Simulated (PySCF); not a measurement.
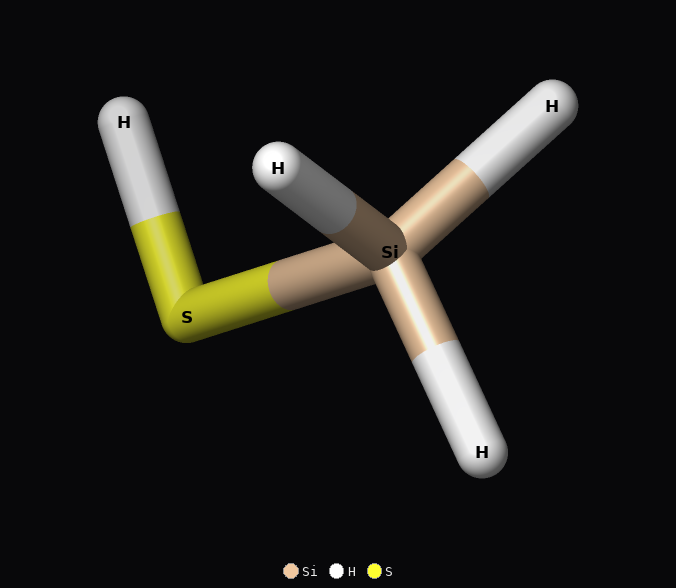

A stick model of a molecule.

Computed geometry: PBE0-D4/def2-TZVP optimisation. No frequency run is at hand to confirm it as a minimum.

Which formula does it have?

Answer. H₄SSi, 6 atoms: 4 hydrogen, 1 sulfur and 1 silicon.

How many atoms are distinct by symmetry?

Answer. 5: 1 Si, 1 H, 2 H, 1 S, 1 H.

How many bonds of each kind are drawn?

Answer. 3 Si–H, 1 S–Si, 1 S–H. Sticks follow a distance rule.

Run time: the PBE0-D4/def2-TZVP relaxation behind this (6 atoms in its input) needed 9.5 s on 4 threads of Arm Neoverse V2. The host was shared with other jobs.
